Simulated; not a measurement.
**Run report: Sn2Sb4Pb, geometry relaxation (part 1 of 3)**

The run: geometry relaxation of Sn2Sb4Pb (Amm2, 7 atoms in the cell). Method and program: DFT, PBEsol, plane waves, PAW, no spin polarisation.

The structure was built on a prototype by a generator; it need not be a known phase. Figures and captions count atoms from 1; the log counts them from 0 in places.

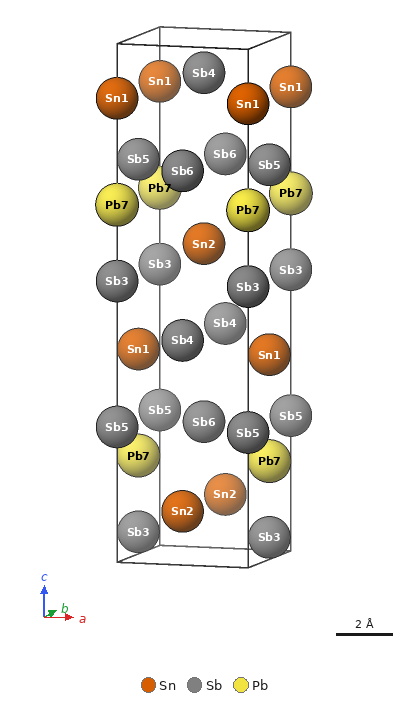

Figure 1. The structure as given in the input (spheres-only view of the cell 2 times as large as that of the calculation, set on its symmetry axes, seen slightly off an axis; atoms are numbered from 1 in the order of the input). An atom can appear more than once, as a periodic image.

Summary:

| quantity | value |
| --- | --- |
| outcome | converged |
| space group (tolerance 0.01 Å) | Amm2 (38) |
| electrons treated | 102 |
| free energy | −49286.0498 eV |
| Fermi energy | 10.186 eV |
| band gap | none (metallic) |
| pressure | 0.00 GPa |
| final volume | 203.89 Å³ |
| largest force (length of the vector) at the end | 0.002 eV/Å |
| final cell | a = 4.252 Å, b = 11.926 Å, c = 11.926 Å, α = 19.70°, β = 90.00°, γ = 90.00° |
| hardware | 4 threads of Arm Neoverse V1, 112 GiB of memory available, shared host |
| wall time | 4.1 min (CPU time 16 min) |
| peak memory | 0.81 GiB |

Spin–orbit coupling is left out, which matters for Pb.

Input:
```yaml
crystal:
  lattice:
    - [4.95446503, 0.0, 0.0]
    - [0.0, 2.47611338, 9.3986908]
    - [0.0, -2.47611338, 9.3986908]
  atoms:
    - { symbol: Sn, position: [0.0, 0.1050535, 0.1050535] }
    - { symbol: Sn, position: [0.5, 0.8964185, 0.8964185] }
    - { symbol: Sb, position: [0.0, 0.4575665, 0.4575665] }
    - { symbol: Sb, position: [0.5, 0.56675, 0.56675] }
    - { symbol: Sb, position: [0.0, 0.7389945, 0.7389945] }
    - { symbol: Sb, position: [0.5, 0.2397155, 0.2397155] }
    - { symbol: Pb, position: [0.0, 0.310501, 0.310501] }
kpoints:
  mp_grid: { grid: [4, 4, 4] }
hamiltonian:
  xc: pbesol
scf:
  occupations: { method: fermi_dirac, width: 0.03 }
relax:
  f_tol: 0.01
  cell: {}
  max_steps: 120
output:
  write_density: true
  write_potential: true
  elf: true
  volumetric_format: npy
```

Run as:
```bash
dft run input.yaml --threads 4 --pin off --max-ram 4608MiB --backend cpu --events-out ev --progress --plain --runs-dir out
```

Output:
```
Engine: dft, aarch64-unknown-linux-gnu
Pseudopotentials: kind: paw
Pseudopotential: Sn, paw, valence charge 14, recommended cutoff 420 eV (normal), Sn.paw
Pseudopotential: Sb, paw, valence charge 15, recommended cutoff 420 eV (normal), Sb.paw
Pseudopotential: Pb, paw, valence charge 14, recommended cutoff 420 eV (normal), Pb.paw
Functional definition: PBEsol
  exchange = pbesol_x
  correlation = pbesol_c
Crystal: 7 atoms, lattice volume = 230.603 Å³
Basis set: ecut = 420 eV, 4531 PW (Γ), exchange–correlation on 72×144×144 points (8 copies of the dense FFT grid, shifted against one another)
Bands: 62, of which v1, the nominal top of the filled ones, is band 51 counted from 1 (50 counted from 0)
Symmetry: 4 space group operations
Space group: Amm2 (ITA 38), of the structure as read, at distance tolerance 6.1e-5 Å
k-points: 21 of 64 (time reversal used)
Non-local potential: Sn, projectors of the file, l = 0: 2, l = 1: 2, l = 2: 2, l = 3: 2
Non-local potential: Sb, projectors of the file, l = 0: 2, l = 1: 2, l = 2: 2, l = 3: 2
Non-local potential: Pb, projectors of the file, l = 0: 2, l = 1: 2, l = 2: 2, l = 3: 2
PAW form: soft (Blöchl's): semilocal exchange-correlation on the pseudo side does not see the compensation charge
PAW frozen core: Sn, regenerated for the run's functional, and the local potential with it (the file was generated under x = pbe(κ = 0.804, μ = 0.2195149727645171), c = pbe(β = 0.06672455060314922))
PAW frozen core: Sb, regenerated for the run's functional, and the local potential with it (the file was generated under x = pbe(κ = 0.804, μ = 0.2195149727645171), c = pbe(β = 0.06672455060314922))
PAW frozen core: Pb, regenerated for the run's functional, and the local potential with it (the file was generated under x = pbe(κ = 0.804, μ = 0.2195149727645171), c = pbe(β = 0.06672455060314922))
PAW one-centre angular grid: Sn, 590 points (default); XC on 64 Gauss nodes
PAW one-centre angular grid: Sb, 590 points (default); XC on 64 Gauss nodes
PAW one-centre angular grid: Pb, 590 points (default); XC on 64 Gauss nodes
Initial density: superposition of atomic densities (neutral atoms: chi_scale 0, normalization atom), corrected by the library's trained network
Initial wavefunctions: pseudopotential atomic-orbital guess
Functional: x = pbesol(κ = 0.804, μ = 0.12345679012345678), c = pbesol(β = 0.046)
SCF iter   1: F=—  HF=-49282.939350 eV  |F-HF|=—  |Δ(HF+E_count)|=         —  Δρ=4.95e-3  dr2=5.52e-1  ethr=1.77e-3  ⟨swp⟩=7.8  Hψ=5455  notcnv=0  defer=7
preconditioner: auto → Kerker (q_TF=auto, 2.381 Å⁻¹)  [metal: Δε(μ)=0.027 eV  Ē_g=7.067 eV  σ=0.030 eV  W_gap=0.22  n_scr=48 (ndim 8)  ℏωp=13.8 eV  f_vac=0.000  D(μ)=7.56/eV (n_scr^D=48)]
SCF iter   2: F=—  HF=-49282.896204 eV  |F-HF|=—  |Δ(HF+E_count)|=   4.31e-2  Δρ=2.61e-3  dr2=1.60e-1  ethr=5.41e-4  ⟨swp⟩=1.1  Hψ=1516  notcnv=0  defer=38
SCF iter   3: F=—  HF=-49282.881898 eV  |F-HF|=—  |Δ(HF+E_count)|=   1.43e-2  Δρ=7.20e-4  dr2=2.37e-3  ethr=1.57e-4  ⟨swp⟩=2.1  Hψ=1471  notcnv=0  defer=47
SCF iter   4: F=—  HF=-49282.881600 eV  |F-HF|=—  |Δ(HF+E_count)|=   2.98e-4  Δρ=2.68e-4  dr2=1.24e-3  ethr=2.32e-6  ⟨swp⟩=2.1  Hψ=1997  notcnv=0  defer=47
SCF iter   5: F=—  HF=-49282.881449 eV  |F-HF|=—  |Δ(HF+E_count)|=   1.51e-4  Δρ=9.66e-5  dr2=1.80e-4  ethr=1.21e-6  ⟨swp⟩=1.5  Hψ=1276  notcnv=0  defer=47
SCF iter   6: F=—  HF=-49282.881431 eV  |F-HF|=—  |Δ(HF+E_count)|=   1.78e-5  Δρ=3.70e-5  dr2=9.01e-6  ethr=1.77e-7  ⟨swp⟩=2.0  Hψ=1392  notcnv=0  defer=47
SCF iter   7: F=—  HF=-49282.881504 eV  |F-HF|=—  |Δ(HF+E_count)|=   7.33e-5  Δρ=1.26e-5  dr2=1.00e-6  ethr=8.84e-9  ⟨swp⟩=2.0  Hψ=1580  notcnv=0  defer=47
SCF iter   8: F=—  HF=-49282.881504 eV  |F-HF|=—  |Δ(HF+E_count)|=   7.02e-8  Δρ=4.13e-6  dr2=1.04e-7  ethr=9.82e-10  ⟨swp⟩=2.0  Hψ=1808  notcnv=0  defer=47
SCF iter   9: F=-49282.881504 eV  HF=-49282.881504 eV  |F-HF|=1.31e-8  |Δ(HF+E_count)|=   8.79e-9  Δρ=1.54e-6  dr2=1.86e-8  ethr=9.80e-11  ⟨swp⟩=9.0  Hψ=7993  notcnv=0
SCF 1 converged in 9 iterations: F = -49282.881504 eV  dr2 = 1.86e-8
  greatest PAW one-centre occupation: 0.997 electrons in one spin orbital (limit 2), on the Sb atom at site 5 (counted from 0), in its partial waves of l = 2
relax step   1: F+E_penalty+E_count = -49282.88150397 eV  Δ(F+E_penalty+E_count) = +0.000e0 eV  max|allowed force component| = 1.752e0 eV/Å  Δτ_max = 0.0000 Å  P = -0.647 GPa  Ω = 230.603 Å³  (9 SCF iters, dr2 threshold 1.00e-7 eV, accepted)
Crystal: 7 atoms, lattice volume = 226.632 Å³
Basis set: ecut = 420 eV, 4431 PW (Γ), exchange–correlation on 72×144×144 points (8 copies of the dense FFT grid, shifted against one another)
Initial density: handed on by an earlier stage of this run
Initial wavefunctions: those handed on with the density
iter 1 solved again at ethr=2.02e-4 eV; its pass at ethr=3.10e-3 eV (dr2=2.06e-1 eV) is discarded
SCF iter   1: F=—  HF=-49283.764840 eV  |F-HF|=—  |Δ(HF+E_count)|=         —  Δρ=4.46e-3  dr2=2.04e-1  ethr=2.02e-4  ⟨swp⟩=2.4  Hψ=6953  notcnv=0
preconditioner: auto → Kerker (q_TF=auto, 2.388 Å⁻¹)  [metal: Δε(μ)=0.017 eV  Ē_g=7.077 eV  σ=0.030 eV  W_gap=0.14  n_scr=48 (ndim 8)  ℏωp=14.0 eV  f_vac=0.000  D(μ)=7.56/eV (n_scr^D=48)]
SCF iter   2: F=—  HF=-49283.749141 eV  |F-HF|=—  |Δ(HF+E_count)|=   1.57e-2  Δρ=2.67e-3  dr2=7.86e-2  ethr=2.00e-4  ⟨swp⟩=1.4  Hψ=1311  notcnv=0
SCF iter   3: F=—  HF=-49283.739400 eV  |F-HF|=—  |Δ(HF+E_count)|=   9.74e-3  Δρ=4.89e-4  dr2=3.59e-3  ethr=7.71e-5  ⟨swp⟩=2.9  Hψ=1617  notcnv=0
SCF iter   4: F=—  HF=-49283.739140 eV  |F-HF|=—  |Δ(HF+E_count)|=   2.60e-4  Δρ=2.00e-4  dr2=2.33e-4  ethr=3.52e-6  ⟨swp⟩=2.0  Hψ=1595  notcnv=0
SCF iter   5: F=—  HF=-49283.739183 eV  |F-HF|=—  |Δ(HF+E_count)|=   4.26e-5  Δρ=6.57e-5  dr2=4.77e-5  ethr=2.28e-7  ⟨swp⟩=2.0  Hψ=1750  notcnv=0
SCF iter   6: F=—  HF=-49283.739177 eV  |F-HF|=—  |Δ(HF+E_count)|=   5.28e-6  Δρ=2.36e-5  dr2=3.51e-6  ethr=4.67e-8  ⟨swp⟩=2.0  Hψ=1381  notcnv=0
SCF iter   7: F=-49283.739177 eV  HF=-49283.739177 eV  |F-HF|=1.63e-7  |Δ(HF+E_count)|=   3.47e-7  Δρ=8.02e-6  dr2=3.48e-7  ethr=6.86e-10  ⟨swp⟩=10.4  Hψ=8827  notcnv=0
SCF 2 converged in 7 iterations: F = -49283.739177 eV  dr2 = 3.48e-7
relax step   2: F+E_penalty+E_count = -49283.73917692 eV  Δ(F+E_penalty+E_count) = -8.577e-1 eV  max|allowed force component| = 1.060e0 eV/Å  Δτ_max = 0.1950 Å  P = -1.668 GPa  Ω = 226.632 Å³  energy of the carried Pulay correction = +6.641e-4 eV  (7 SCF iters, dr2 threshold 7.00e-7 eV, accepted)
[... from here on the SCF iterations and repeated set-up lines of each step are left out, up to the last step ...]
SCF 3 converged in 7 iterations: F = -49284.486862 eV  dr2 = 4.14e-7
relax step   3: F+E_penalty+E_count = -49284.48686218 eV  Δ(F+E_penalty+E_count) = -7.477e-1 eV  max|allowed force component| = 4.318e-1 eV/Å  Δτ_max = 0.1950 Å  P = -0.886 GPa  Ω = 215.426 Å³  energy of the carried Pulay correction = +2.602e-3 eV  (7 SCF iters, dr2 threshold 7.00e-7 eV, accepted)
SCF 4 converged in 8 iterations: F = -49285.041631 eV  dr2 = 3.82e-8
relax step   4: F+E_penalty+E_count = -49285.04163141 eV  Δ(F+E_penalty+E_count) = -5.548e-1 eV  max|allowed force component| = 8.883e-1 eV/Å  Δτ_max = 0.1936 Å  P = +0.918 GPa  Ω = 203.217 Å³  energy of the carried Pulay correction = +4.828e-3 eV  (8 SCF iters, dr2 threshold 7.00e-7 eV, accepted)
SCF 5 converged in 7 iterations: F = -49285.507720 eV  dr2 = 2.44e-7
relax step   5: F+E_penalty+E_count = -49285.50771958 eV  Δ(F+E_penalty+E_count) = -4.661e-1 eV  max|allowed force component| = 6.572e-1 eV/Å  Δτ_max = 0.1233 Å  P = +0.616 GPa  Ω = 201.338 Å³  energy of the carried Pulay correction = +5.182e-3 eV  (7 SCF iters, dr2 threshold 7.00e-7 eV, accepted)
SCF 6 converged in 7 iterations: F = -49285.803926 eV  dr2 = 5.69e-7
relax step   6: F+E_penalty+E_count = -49285.80392557 eV  Δ(F+E_penalty+E_count) = -2.962e-1 eV  max|allowed force component| = 4.074e-1 eV/Å  Δτ_max = 0.1198 Å  P = +0.053 GPa  Ω = 201.626 Å³  energy of the carried Pulay correction = +5.127e-3 eV  (7 SCF iters, dr2 threshold 7.00e-7 eV, accepted)
SCF 7 converged in 8 iterations: F = -49285.869653 eV  dr2 = 1.52e-7
relax step   7: F+E_penalty+E_count = -49285.86965316 eV  Δ(F+E_penalty+E_count) = -6.573e-2 eV  max|allowed force component| = 2.135e-1 eV/Å  Δτ_max = 0.1436 Å  P = +0.189 GPa  Ω = 201.806 Å³  energy of the carried Pulay correction = +5.093e-3 eV  (8 SCF iters, dr2 threshold 7.00e-7 eV, accepted)
SCF 8 converged in 7 iterations: F = -49285.893634 eV  dr2 = 2.31e-7
relax step   8: F+E_penalty+E_count = -49285.89363385 eV  Δ(F+E_penalty+E_count) = -2.398e-2 eV  max|allowed force component| = 2.006e-1 eV/Å  Δτ_max = 0.0598 Å  P = -0.757 GPa  Ω = 205.828 Å³  energy of the carried Pulay correction = +4.341e-3 eV  (7 SCF iters, dr2 threshold 7.00e-7 eV, accepted)
SCF 9 converged in 7 iterations: F = -49285.915637 eV  dr2 = 4.04e-7
relax step   9: F+E_penalty+E_count = -49285.91563726 eV  Δ(F+E_penalty+E_count) = -2.200e-2 eV  max|allowed force component| = 2.034e-1 eV/Å  Δτ_max = 0.2000 Å  P = +0.897 GPa  Ω = 201.303 Å³  energy of the carried Pulay correction = +5.188e-3 eV  (7 SCF iters, dr2 threshold 7.00e-7 eV, accepted)
SCF 10 converged in 7 iterations: F = -49285.940483 eV  dr2 = 3.14e-7
relax step  10: F+E_penalty+E_count = -49285.94048313 eV  Δ(F+E_penalty+E_count) = -2.485e-2 eV  max|allowed force component| = 1.151e-1 eV/Å  Δτ_max = 0.0732 Å  P = -0.028 GPa  Ω = 204.112 Å³  energy of the carried Pulay correction = +4.660e-3 eV  (7 SCF iters, dr2 threshold 7.00e-7 eV, accepted)
SCF 11 converged in 6 iterations: F = -49285.941855 eV  dr2 = 1.33e-7
relax step  11: F+E_penalty+E_count = -49285.94185457 eV  Δ(F+E_penalty+E_count) = -1.371e-3 eV  max|allowed force component| = 9.018e-2 eV/Å  Δτ_max = 0.0967 Å  P = +0.027 GPa  Ω = 204.609 Å³  energy of the carried Pulay correction = +4.568e-3 eV  (6 SCF iters, dr2 threshold 7.00e-7 eV, accepted)
SCF 12 converged in 6 iterations: F = -49285.947838 eV  dr2 = 6.57e-8
relax step  12: F+E_penalty+E_count = -49285.94783766 eV  Δ(F+E_penalty+E_count) = -5.983e-3 eV  max|allowed force component| = 2.043e-2 eV/Å  Δτ_max = 0.0340 Å  P = -0.019 GPa  Ω = 204.455 Å³  energy of the carried Pulay correction = +4.596e-3 eV  (6 SCF iters, dr2 threshold 5.08e-7 eV, accepted)
SCF 13 converged in 6 iterations: F = -49285.948112 eV  dr2 = 8.26e-9
relax step  13: F+E_penalty+E_count = -49285.94811212 eV  Δ(F+E_penalty+E_count) = -2.745e-4 eV  max|allowed force component| = 1.115e-2 eV/Å  Δτ_max = 0.0065 Å  P = +0.005 GPa  Ω = 204.426 Å³  energy of the carried Pulay correction = +4.602e-3 eV  (6 SCF iters, dr2 threshold 2.61e-8 eV, accepted)
SCF 14 converged in 7 iterations: F = -49285.948264 eV  dr2 = 2.02e-9
relax step  14: F+E_penalty+E_count = -49285.94826415 eV  Δ(F+E_penalty+E_count) = -1.520e-4 eV  max|allowed force component| = 1.906e-2 eV/Å  Δτ_max = 0.0076 Å  P = -0.002 GPa  Ω = 204.474 Å³  energy of the carried Pulay correction = +4.593e-3 eV  (7 SCF iters, dr2 threshold 7.77e-9 eV, accepted)
SCF 15 converged in 6 iterations: F = -49285.948353 eV  dr2 = 4.12e-9
relax step  15: F+E_penalty+E_count = -49285.94835301 eV  Δ(F+E_penalty+E_count) = -8.886e-5 eV  max|allowed force component| = 9.041e-3 eV/Å  Δτ_max = 0.0033 Å  P = +0.009 GPa  Ω = 204.403 Å³  energy of the carried Pulay correction = +4.606e-3 eV  (6 SCF iters, dr2 threshold 2.27e-8 eV, accepted)
SCF 16 converged in 8 iterations: F = -49285.969965 eV  dr2 = 1.74e-11
relax step  16: F+E_penalty+E_count = -49285.96996497 eV  Δ(F+E_penalty+E_count) = -2.161e-2 eV  max|allowed force component| = 3.841e-3 eV/Å  Δτ_max = 0.0000 Å  P = +0.228 GPa  Ω = 204.403 Å³  stress off target by 7.02e-1 GPa  SCF on the basis re-selected at this cell (its energy is not comparable with the rows above)  (8 SCF iters)
SCF 17 converged in 5 iterations: F = -49285.973919 eV  dr2 = 4.82e-7
relax step  17: F+E_penalty+E_count = -49285.97391908 eV  Δ(F+E_penalty+E_count) = -3.954e-3 eV  max|allowed force component| = 2.818e-2 eV/Å  Δτ_max = 0.0109 Å  P = -0.095 GPa  Ω = 205.866 Å³  energy of the carried Pulay correction = -2.921e-4 eV  (5 SCF iters, dr2 threshold 7.00e-7 eV, accepted)
SCF 18 converged in 6 iterations: F = -49285.975989 eV  dr2 = 5.68e-8
relax step  18: F+E_penalty+E_count = -49285.97598900 eV  Δ(F+E_penalty+E_count) = -2.070e-3 eV  max|allowed force component| = 3.940e-2 eV/Å  Δτ_max = 0.0241 Å  P = -0.038 GPa  Ω = 205.780 Å³  energy of the carried Pulay correction = -2.716e-4 eV  (6 SCF iters, dr2 threshold 1.06e-7 eV, accepted)
SCF 19 converged in 6 iterations: F = -49285.977415 eV  dr2 = 5.36e-8
relax step  19: F+E_penalty+E_count = -49285.97741547 eV  Δ(F+E_penalty+E_count) = -1.426e-3 eV  max|allowed force component| = 4.310e-2 eV/Å  Δτ_max = 0.0107 Å  P = +0.034 GPa  Ω = 205.362 Å³  energy of the carried Pulay correction = -1.865e-4 eV  (6 SCF iters, dr2 threshold 9.70e-8 eV, accepted)
SCF 20 converged in 8 iterations: F = -49285.991218 eV  dr2 = 6.19e-8
relax step  20: F+E_penalty+E_count = -49285.99121817 eV  Δ(F+E_penalty+E_count) = -1.380e-2 eV  max|allowed force component| = 3.677e-1 eV/Å  Δτ_max = 0.1992 Å  P = +1.048 GPa  Ω = 200.292 Å³  energy of the carried Pulay correction = +8.664e-4 eV  (8 SCF iters, dr2 threshold 1.16e-7 eV, accepted)
SCF 21 converged in 8 iterations: F = -49285.996494 eV  dr2 = 1.27e-7
relax step  21: F+E_penalty+E_count = -49285.99649404 eV  Δ(F+E_penalty+E_count) = -5.276e-3 eV  max|allowed force component| = 1.413e-1 eV/Å  Δτ_max = 0.1300 Å  P = +0.108 GPa  Ω = 204.394 Å³  energy of the carried Pulay correction = +1.589e-5 eV  (8 SCF iters, dr2 threshold 7.00e-7 eV, accepted)
SCF 22 converged in 7 iterations: F = -49286.031817 eV  dr2 = 1.45e-7
relax step  22: F+E_penalty+E_count = -49286.03181714 eV  Δ(F+E_penalty+E_count) = -3.532e-2 eV  max|allowed force component| = 1.773e-1 eV/Å  Δτ_max = 0.0980 Å  P = +0.091 GPa  Ω = 204.214 Å³  energy of the carried Pulay correction = +6.927e-5 eV  (7 SCF iters, dr2 threshold 7.00e-7 eV, accepted)
SCF 23 converged in 6 iterations: F = -49286.038872 eV  dr2 = 1.38e-7
relax step  23: F+E_penalty+E_count = -49286.03887243 eV  Δ(F+E_penalty+E_count) = -7.055e-3 eV  max|allowed force component| = 7.437e-2 eV/Å  Δτ_max = 0.0184 Å  P = +0.117 GPa  Ω = 203.906 Å³  energy of the carried Pulay correction = +1.329e-4 eV  (6 SCF iters, dr2 threshold 7.00e-7 eV, accepted)
SCF 24 converged in 6 iterations: F = -49286.044600 eV  dr2 = 1.94e-7
relax step  24: F+E_penalty+E_count = -49286.04459980 eV  Δ(F+E_penalty+E_count) = -5.727e-3 eV  max|allowed force component| = 1.611e-1 eV/Å  Δτ_max = 0.0288 Å  P = +0.020 GPa  Ω = 203.736 Å³  energy of the carried Pulay correction = +1.686e-4 eV  (6 SCF iters, dr2 threshold 6.56e-7 eV, accepted)
SCF 25 converged in 7 iterations: F = -49286.046833 eV  dr2 = 2.42e-7
relax step  25: F+E_penalty+E_count = -49286.04683311 eV  Δ(F+E_penalty+E_count) = -2.233e-3 eV  max|allowed force component| = 9.704e-2 eV/Å  Δτ_max = 0.0329 Å  P = -0.044 GPa  Ω = 203.934 Å³  energy of the carried Pulay correction = +1.332e-4 eV  (7 SCF iters, dr2 threshold 7.00e-7 eV, accepted)
SCF 26 converged in 6 iterations: F = -49286.048865 eV  dr2 = 3.02e-7
relax step  26: F+E_penalty+E_count = -49286.04886479 eV  Δ(F+E_penalty+E_count) = -2.032e-3 eV  max|allowed force component| = 1.921e-2 eV/Å  Δτ_max = 0.0177 Å  P = -0.089 GPa  Ω = 204.341 Å³  energy of the carried Pulay correction = +4.843e-5 eV  (6 SCF iters, dr2 threshold 5.89e-7 eV, accepted)
SCF 27 converged in 6 iterations: F = -49286.049435 eV  dr2 = 3.08e-8
relax step  27: F+E_penalty+E_count = -49286.04943513 eV  Δ(F+E_penalty+E_count) = -5.703e-4 eV  max|allowed force component| = 2.205e-2 eV/Å  Δτ_max = 0.0108 Å  P = +0.022 GPa  Ω = 203.828 Å³  energy of the carried Pulay correction = +1.533e-4 eV  (6 SCF iters, dr2 threshold 1.18e-7 eV, accepted)
SCF 28 converged in 7 iterations: F = -49286.049742 eV  dr2 = 2.26e-9
relax step  28: F+E_penalty+E_count = -49286.04974185 eV  Δ(F+E_penalty+E_count) = -3.067e-4 eV  max|allowed force component| = 2.021e-3 eV/Å  Δτ_max = 0.0070 Å  P = +0.008 GPa  Ω = 203.892 Å³  energy of the carried Pulay correction = +1.401e-4 eV  (7 SCF iters, dr2 threshold 3.04e-8 eV, accepted)
iter 1 solved again at ethr=5.81e-7 eV; its pass at ethr=3.10e-3 eV (dr2=5.92e-4 eV) is discarded
```
